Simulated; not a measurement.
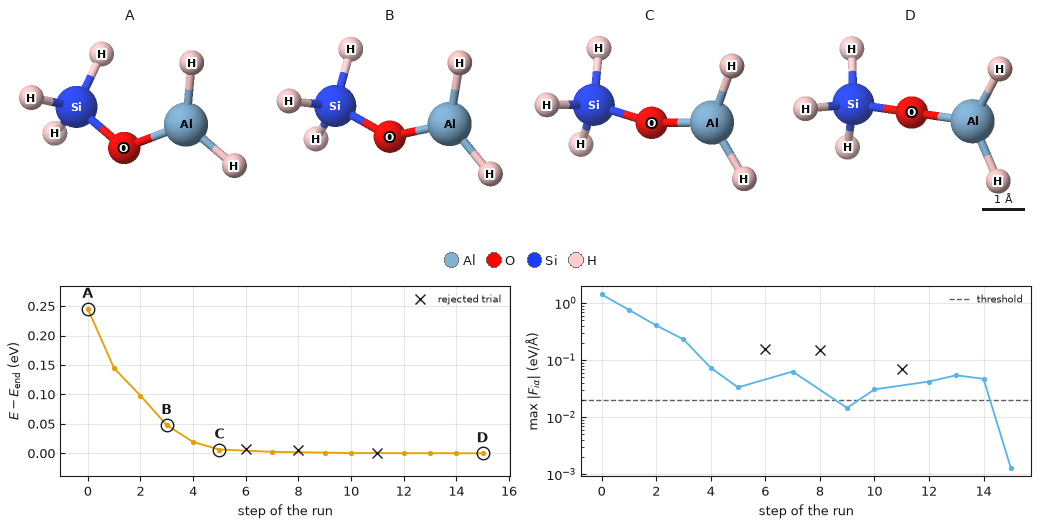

Frames of a relaxation of AlSiH5O, marked on the history of the run. The picture is a ball-and-stick view, seen at a tilt.

The run prepares the start of a later molecular dynamics calculation, from a guessed geometry.

Computed with RKS B3LYP-D4/def2-SVP. Set-up: no spin polarisation; force threshold 0.02 eV/Å; at most 40 steps.

> Describe the path.

The O atom moves most after the best rigid fit: 0.88 Å. By element the largest moves are O 0.88 Å, H 0.81 Å, Al 0.21 Å, Si 0.12 Å. Some distances before and after: Al–O 1.780 → 1.701 Å, H–Si 1.460 → 1.493 Å, O–Si 1.680 → 1.651 Å, Al–H 1.560 → 1.579 Å. Bond angles that change, for instance: Al–O–Si 125.0° → 179.2°, H–Al–H 120.0° → 123.9°. Over 12 accepted moves (15 points after the start) the energy falls by 0.245 eV. Largest force component: 1.4 eV/Å at the start, 0.0013 eV/Å at the end. The line search rejected the trial steps at points 6, 8, 11 of the run, counted from 0. The forces were under the threshold at step 9 (counted from 0), but the run went on from there. The run took 39 s on 1 thread of Arm Neoverse V1, with other jobs on the host, peak memory 0.14 GiB. From step 0 to 3: an H atom moves most (0.32 Å), energy −0.197 eV. From step 3 to 5: O and H atoms move most (0.35 Å), energy −0.041 eV. From step 5 to 15: the O atom moves most (0.26 Å), energy −0.006 eV.

```json
{"step": "0", "E − E(0), eV": "0.0000", "largest force component, eV/Å": "1.4223", "note": ""}
{"step": "1", "E − E(0), eV": "-0.1010", "largest force component, eV/Å": "0.7641", "note": ""}
{"step": "2", "E − E(0), eV": "-0.1474", "largest force component, eV/Å": "0.4075", "note": ""}
{"step": "3", "E − E(0), eV": "-0.1974", "largest force component, eV/Å": "0.2322", "note": ""}
{"step": "4", "E − E(0), eV": "-0.2261", "largest force component, eV/Å": "0.0737", "note": ""}
{"step": "5", "E − E(0), eV": "-0.2388", "largest force component, eV/Å": "0.0334", "note": ""}
{"step": "6", "E − E(0), eV": "-0.2373", "largest force component, eV/Å": "0.1599", "note": "rejected"}
{"step": "7", "E − E(0), eV": "-0.2427", "largest force component, eV/Å": "0.0633", "note": ""}
{"step": "8", "E − E(0), eV": "-0.2405", "largest force component, eV/Å": "0.1512", "note": "rejected"}
{"step": "9", "E − E(0), eV": "-0.2441", "largest force component, eV/Å": "0.0146", "note": ""}
{"step": "10", "E − E(0), eV": "-0.2448", "largest force component, eV/Å": "0.0308", "note": ""}
{"step": "11", "E − E(0), eV": "-0.2446", "largest force component, eV/Å": "0.0699", "note": "rejected"}
{"step": "12", "E − E(0), eV": "-0.2450", "largest force component, eV/Å": "0.0423", "note": ""}
{"step": "13", "E − E(0), eV": "-0.2450", "largest force component, eV/Å": "0.0545", "note": ""}
{"step": "14", "E − E(0), eV": "-0.2451", "largest force component, eV/Å": "0.0471", "note": ""}
{"step": "15", "E − E(0), eV": "-0.2453", "largest force component, eV/Å": "0.0013", "note": ""}
```
